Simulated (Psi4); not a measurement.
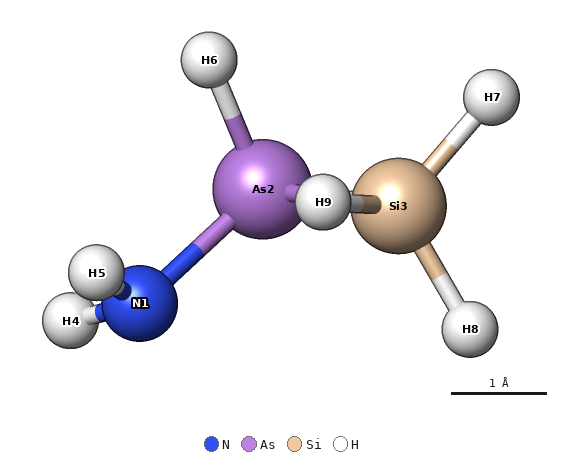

Figure 1. The structure (ball-and-stick view, seen at a tilt; atoms are numbered from 1 in the order of the input). Bond lengths as drawn: As–H 1.56 Å, As–N 1.90 Å, As–Si 2.39 Å, H–N 1.02 Å and H–Si 1.50 to 1.51 Å.

## SiAsNH₆ (charge −1): single-point calculation

The run: single-point calculation of SiAsNH₆, charge −1, multiplicity 2. Method and program: PBE/def2-SVPD, UKS (Psi4 1.11).

The geometry was optimised with PBE/def2-SVPD.

## Input (job.py)
```python
import psi4

psi4.set_memory('1600 MB')
psi4.set_num_threads(1)
psi4.set_output_file('psi4.out', False)

with open('ash6nsi.xyz') as f:
    atoms = ''.join(f.readlines()[2:])
molecule = psi4.geometry('-1 2\n' + atoms + 'symmetry c1')

psi4.set_options({
    'basis': 'def2-SVPD',
    'reference': 'uks',
})

energy_value = psi4.energy('pbe')
print(f'total energy {energy_value:.8f} hartree = {energy_value * 27.211386:.5f} eV')
for k, v in sorted(psi4.core.scalar_variables().items()):
    print(f'{k:45s} {v:18.10f}')
```

## File ash6nsi.xyz
```
9
AsH6NSi
N     -1.128735     0.714627    -1.141750
As     0.744474     0.442233    -0.996718
Si     0.550037    -1.073231     0.844375
H     -1.341852     1.295319    -1.958456
H     -1.553125     1.154179    -0.318904
H      1.137533     1.606755    -0.041675
H      1.891422    -1.214738     1.511172
H      0.104495    -2.413709     0.334416
H     -0.452414    -0.576186     1.852015
```

Machine: 1 thread of Intel Xeon (Granite Rapids), 64 GiB of memory available, shared host.

Launch command:
```bash
python job.py
```

## What the program printed
```
Psi4 1.11 release

   => Loading Basis Set <=

    Name: DEF2-SVPD
    Role: ORBITAL
    Keyword: BASIS

         ---------------------------------------------------------
                                   SCF
                              UKS Reference
                        1 Threads,   1525 MiB Core
         ---------------------------------------------------------

  ==> Geometry <==

    Molecular point group: c1
    Full point group: C1

    Geometry (in Angstrom), charge = -1, multiplicity = 2:

       Center              X                  Y                   Z               Mass
    ------------   -----------------  -----------------  -----------------  -----------------
         N           -1.577249042756     0.609180202349    -0.607775898900    14.003074004430
         AS           0.295959957244     0.336786202349    -0.462743898900    74.921594570000
         SI           0.101522957244    -1.178677797651     1.378349101100    27.976926534650
         H           -1.790366042756     1.189872202349    -1.424481898900     1.007825032230
         H           -2.001639042756     1.048732202349     0.215070101100     1.007825032230
         H            0.689018957244     1.501308202349     0.492299101100     1.007825032230
         H            1.442907957244    -1.320184797651     2.045146101100     1.007825032230
         H           -0.344019042756    -2.519155797651     0.868390101100     1.007825032230
         H           -0.900928042756    -0.681632797651     2.385989101100     1.007825032230

  Running in c1 symmetry.

  Rotational constants: A =      0.30062  B =      0.10818  C =      0.08435 [cm^-1]
  Rotational constants: A =   9012.28776  B =   3243.27143  C =   2528.79431 [MHz]
  Nuclear repulsion =  260.073653596493557

  Charge       = -1
  Multiplicity = 2
  Electrons    = 61
  Nalpha       = 31
  Nbeta        = 30

  ==> Algorithm <==

  SCF Algorithm Type is DF.
  DIIS enabled.
  MOM disabled.
  Fractional occupation disabled.
  Guess Type is SAD.
  Energy threshold   = 1.00e-06
  Density threshold  = 1.00e-06
  Integral threshold = 1.00e-12

  ==> Primary Basis <==

  Basis Set: DEF2-SVPD
    Blend: DEF2-SVPD
    Number of shells: 56
    Number of basis functions: 130
    Number of Cartesian functions: 138
    Spherical Harmonics?: true
    Max angular momentum: 2

  ==> DFT Potential <==

   => LibXC <=

    Version 7.1.2

   => Composite Functional: PBE <=

    PBE GGA Exchange-Correlation Functional

    Deriv               =              1
    GGA                 =           TRUE
    Meta                =          FALSE

    Exchange Hybrid     =          FALSE
    MP2 Hybrid          =          FALSE

   => Exchange Functionals <=

    1.0000     XC_GGA_X_PBE

   => Correlation Functionals <=

    1.0000     XC_GGA_C_PBE

   => LibXC Density Thresholds  <==

    XC_GGA_C_PBE:  1.00E-12
    XC_GGA_X_PBE:  1.00E-15

   => Molecular Quadrature <=

    Radial Scheme          =       TREUTLER
    Pruning Scheme         =           NONE
    Nuclear Scheme         =       TREUTLER

    Blocking Scheme        =         OCTREE
    BS radius alpha        =              1
    Pruning alpha          =              1
    Radial Points          =             75
    Spherical Points       =            302
    Total Points           =         195503
    Total Blocks           =           1510
    Max Points             =            256
    Max Functions          =            129
    Weights Tolerance      =       1.00E-15

   => Loading Basis Set <=

    Name: (DEF2-SVPD AUX)
    Role: JKFIT
    Keyword: DF_BASIS_SCF

  ==> Integral Setup <==

  DFHelper Memory: AOs need 0.079 GiB; user supplied 0.534 GiB.
  SCF_SUBTYPE=INCORE selected. In-core MEM_DF algorithm will be used.
  Using in-core AOs.

  ==> MemDFJK: Density-Fitted J/K Matrices <==

    J tasked:                   Yes
    K tasked:                    No
    wK tasked:                   No
    Memory [MiB]:               546
    Algorithm:                 Core
    Schwarz Cutoff:           1E-12
    Mask sparsity (%):       0.8757
    Fitting Condition:        1E-10

   => Auxiliary Basis Set <=

  Basis Set: (DEF2-SVPD AUX)
    Blend: DEF2-UNIVERSAL-JKFIT
    Number of shells: 159
    Number of basis functions: 579
    Number of Cartesian functions: 739
    Spherical Harmonics?: true
    Max angular momentum: 5

  Cached 100.0% of DFT collocation blocks in 0.584 [GiB].

  Minimum eigenvalue in the overlap matrix is 3.7851735703E-04.
  Reciprocal condition number of the overlap matrix is 4.8624505307E-05.
    Using symmetric orthogonalization.

  ==> Pre-Iterations <==

  SCF Guess: Superposition of Atomic Densities via on-the-fly atomic UHF (no occupation information).

   -------------------------
    Irrep   Nso     Nmo
   -------------------------
     A        130     130
   -------------------------
    Total     130     130
   -------------------------

  ==> Iterations <==

                           Total Energy        Delta E     RMS |[F,P]|

   @DF-UKS iter SAD: -2579.41208017413555   -2.57941e+03   0.00000e+00
   @DF-UKS iter   1: -2580.96204983225653   -1.54997e+00   2.01730e-02 DIIS/ADIIS
   @DF-UKS iter   2: -2571.44112165064280    9.52093e+00   4.27850e-02 DIIS/ADIIS
   @DF-UKS iter   3: -2582.31007127961129   -1.08689e+01   8.18814e-03 DIIS/ADIIS
   @DF-UKS iter   4: -2579.76336246780193    2.54671e+00   1.30411e-02 DIIS/ADIIS
   @DF-UKS iter   5: -2582.70242910001934   -2.93907e+00   1.19626e-03 DIIS/ADIIS
   @DF-UKS iter   6: -2582.71145953559790   -9.03044e-03   1.02991e-03 DIIS/ADIIS
   @DF-UKS iter   7: -2582.72358693857177   -1.21274e-02   2.05172e-04 DIIS/ADIIS
   @DF-UKS iter   8: -2582.72426984066215   -6.82902e-04   9.50966e-05 DIIS
   @DF-UKS iter   9: -2582.72440383367939   -1.33993e-04   3.09170e-05 DIIS
   @DF-UKS iter  10: -2582.72441747162202   -1.36379e-05   7.30965e-06 DIIS
   @DF-UKS iter  11: -2582.72441850446558   -1.03284e-06   1.78775e-06 DIIS
   @DF-UKS iter  12: -2582.72441858349839   -7.90328e-08   1.00091e-06 DIIS
   @DF-UKS iter  13: -2582.72441860862818   -2.51298e-08   3.17986e-07 DIIS
  Energy and wave function converged.

  ==> Post-Iterations <==

   Electrons on quadrature grid:
      Nalpha   =   30.9999852582 ; deviation = -1.474e-05
      Nbeta    =   30.0000133043 ; deviation = 1.330e-05
      Ntotal   =   60.9999985626 ; deviation = -1.437e-06

   @Spin Contamination Metric:   1.634821387E-03
   @S^2 Expected:                7.500000000E-01
   @S^2 Observed:                7.516348214E-01
   @S   Expected:                5.000000000E-01
   @S   Observed:                5.000000000E-01

    Orbital Energies [Eh]
    ---------------------

    Alpha Occupied:

       1A   -423.881998     2A    -65.236239     3A    -52.986587
       4A    -47.383734     5A    -47.383030     6A    -47.382504
       7A    -13.807456     8A     -6.542820     9A     -4.887277
      10A     -4.649451    11A     -4.646910    12A     -4.644982
      13A     -3.301894    14A     -3.301622    15A     -3.301398
      16A     -1.321691    17A     -1.321225    18A     -1.319590
      19A     -1.317638    20A     -1.317171    21A     -0.584036
      22A     -0.378134    23A     -0.298238    24A     -0.253075
      25A     -0.187101    26A     -0.148729    27A     -0.144906
      28A     -0.110157    29A     -0.054849    30A     -0.041869
      31A      0.108324

    Alpha Virtual:

      32A      0.123903    33A      0.132904    34A      0.164371
      35A      0.165275    36A      0.178048    37A      0.183244
      38A      0.198158    39A      0.217091    40A      0.221957
      41A      0.240001    42A      0.251120    43A      0.259157
      44A      0.268336    45A      0.283552    46A      0.292814
      47A      0.295752    48A      0.325888    49A      0.337291
      50A      0.340106    51A      0.357392    52A      0.359119
      53A      0.370322    54A      0.375650    55A      0.392151
      56A      0.402184    57A      0.412835    58A      0.425617
      59A      0.431443    60A      0.447343    61A      0.454776
      62A      0.468838    63A      0.480955    64A      0.491327
      65A      0.499682    66A      0.507530    67A      0.520928
      68A      0.537041    69A      0.568794    70A      0.581254
      71A      0.608188    72A      0.623830    73A      0.640705
      74A      0.664614    75A      0.665970    76A      0.697274
      77A      0.722542    78A      0.732849    79A      0.768689
      80A      0.774184    81A      0.779065    82A      0.815162
      83A      0.842277    84A      0.887600    85A      0.901671
      86A      0.911194    87A      0.916693    88A      0.933219
      89A      0.962700    90A      0.993411    91A      1.006069
      92A      1.058589    93A      1.084415    94A      1.118324
      95A      1.145366    96A      1.172992    97A      1.199179
      98A      1.207332    99A      1.291846   100A      1.519873
     101A      1.540535   102A      1.645861   103A      1.696205
     104A      1.786029   105A      1.794202   106A      1.825042
     107A      1.848855   108A      1.907306   109A      1.914154
     110A      1.966740   111A      1.978405   112A      2.004983
     113A      2.017263   114A      2.110490   115A      2.120335
     116A      2.166283   117A      2.223236   118A      2.325387
     119A      2.332193   120A      2.345864   121A      2.701766
     122A      2.715438   123A      2.860017   124A      3.015096
     125A      3.068114   126A      3.106726   127A      3.146067
     128A      3.166464   129A      3.263879   130A      3.595447

    Beta Occupied:

       1A   -423.881745     2A    -65.235923     3A    -52.986378
       4A    -47.383537     5A    -47.382580     6A    -47.382263
       7A    -13.804897     8A     -6.542378     9A     -4.886827
      10A     -4.649088    11A     -4.646084    12A     -4.644680
      13A     -3.301595    14A     -3.301229    15A     -3.300588
      16A     -1.320866    17A     -1.320387    18A     -1.319155
      19A     -1.316745    20A     -1.316528    21A     -0.579778
      22A     -0.372952    23A     -0.294606    24A     -0.249128
      25A     -0.182249    26A     -0.145730    27A     -0.142391
      28A     -0.104013    29A     -0.049254    30A     -0.037360

    Beta Virtual:

      31A      0.127718    32A      0.131007    33A      0.140362
      34A      0.168184    35A      0.170921    36A      0.184808
      37A      0.195978    38A      0.210889    39A      0.228965
      40A      0.230780    41A      0.247077    42A      0.259630
      43A      0.265046    44A      0.274822    45A      0.292558
      46A      0.301039    47A      0.304217    48A      0.336786
      49A      0.344397    50A      0.348658    51A      0.364107
      52A      0.367353    53A      0.377376    54A      0.380396
      55A      0.401832    56A      0.409609    57A      0.420241
      58A      0.430451    59A      0.442418    60A      0.454502
      61A      0.462921    62A      0.477330    63A      0.490185
      64A      0.501066    65A      0.510848    66A      0.516605
      67A      0.527189    68A      0.545516    69A      0.577284
      70A      0.588013    71A      0.615454    72A      0.632263
      73A      0.648092    74A      0.672811    75A      0.673363
      76A      0.704155    77A      0.729591    78A      0.739882
      79A      0.773660    80A      0.777969    81A      0.786798
      82A      0.822449    83A      0.850005    84A      0.894976
      85A      0.907182    86A      0.918645    87A      0.926678
      88A      0.942947    89A      0.969347    90A      1.000929
      91A      1.015778    92A      1.064533    93A      1.090474
      94A      1.125691    95A      1.149461    96A      1.177092
      97A      1.205625    98A      1.212090    99A      1.297887
     100A      1.523898   101A      1.547047   102A      1.649858
     103A      1.697351   104A      1.788564   105A      1.796205
     106A      1.828801   107A      1.850785   108A      1.910478
     109A      1.918901   110A      1.970140   111A      1.980966
     112A      2.008708   113A      2.021089   114A      2.113228
     115A      2.123645   116A      2.169360   117A      2.230015
     118A      2.328117   119A      2.335465   120A      2.352347
     121A      2.707402   122A      2.720970   123A      2.864703
     124A      3.018975   125A      3.071828   126A      3.112040
     127A      3.149152   128A      3.173455   129A      3.269705
     130A      3.600430

    Final Occupation by Irrep:
              A
    DOCC [    30 ]
    SOCC [     1 ]
    NA   [    31 ]
    NB   [    30 ]

  @DF-UKS Final Energy: -2582.72441860862818

   => Energetics <=

    Nuclear Repulsion Energy =            260.0736535964935570
    One-Electron Energy =               -4122.4370954926725972
    Two-Electron Energy =                1392.2883116817747577
    DFT Exchange-Correlation Energy =    -112.6492883942238734
    Empirical Dispersion Energy =           0.0000000000000000
    VV10 Nonlocal Energy =                  0.0000000000000000
    Total Energy =                      -2582.7244186086281843

  UHF NO Occupations:
  HONO-2 :   29  A 1.9997587
  HONO-1 :   30  A 1.9996652
  HONO-0 :   31  A 1.0000000
  LUNO+0 :   32  A 0.0003348
  LUNO+1 :   33  A 0.0002413
  LUNO+2 :   34  A 0.0000903
  LUNO+3 :   35  A 0.0000531

Computation Completed

Properties will be evaluated at   0.000000,   0.000000,   0.000000 [a0]

Properties computed using the SCF density matrix

 Multipole Moments:

 ------------------------------------------------------------------------------------
     Multipole            Electronic (a.u.)      Nuclear  (a.u.)        Total (a.u.)
 ------------------------------------------------------------------------------------

 L = 1.  Multiply by 2.5417464519 to convert [e a0] to [Debye]
 Dipole X            :          5.7488504           -5.2114273            0.5374231
 Dipole Y            :          4.0456323           -3.5986883            0.4469440
 Dipole Z            :         -8.5422385            8.2284724           -0.3137661
 Magnitude           :                                                    0.7661799

 ------------------------------------------------------------------------------------

	total time  =         12 seconds =       0.20 minutes
```

## Standard output
```
total energy -2582.72441861 hartree = -70279.51109 eV
CURRENT ENERGY                                  -2582.7244186086
CURRENT REFERENCE ENERGY                        -2582.7244186086
DD SOLVATION ENERGY                                 0.0000000000
DFT FUNCTIONAL TOTAL ENERGY                     -2582.7244186086
DFT TOTAL ENERGY                                -2582.7244186086
DFT VV10 ENERGY                                     0.0000000000
DFT XC ENERGY                                    -112.6492883942
GRID ELECTRONS ALPHA                               30.9999852582
GRID ELECTRONS BETA                                30.0000133043
GRID ELECTRONS TOTAL                               60.9999985626
NUCLEAR REPULSION ENERGY                          260.0736535965
ONE-ELECTRON ENERGY                             -4122.4370954927
PCM POLARIZATION ENERGY                             0.0000000000
PE ENERGY                                           0.0000000000
SCF ITERATION ENERGY                            -2582.7244186086
SCF ITERATIONS                                     13.0000000000
SCF TOTAL ENERGY                                -2582.7244186086
TWO-ELECTRON ENERGY                              1392.2883116818
XC GRID RADIAL POINTS                              75.0000000000
XC GRID SPHERICAL POINTS                          302.0000000000
XC GRID TOTAL POINTS                           195503.0000000000
```

## Key numbers

```tsv
quantity	value
outcome	converged
total energy	−2582.724419 hartree
basis functions	130
⟨S²⟩	0.752
wall time	13 s
peak memory	0.89 GiB
```

## Remarks

Further notes kept with the run: unbound anion.
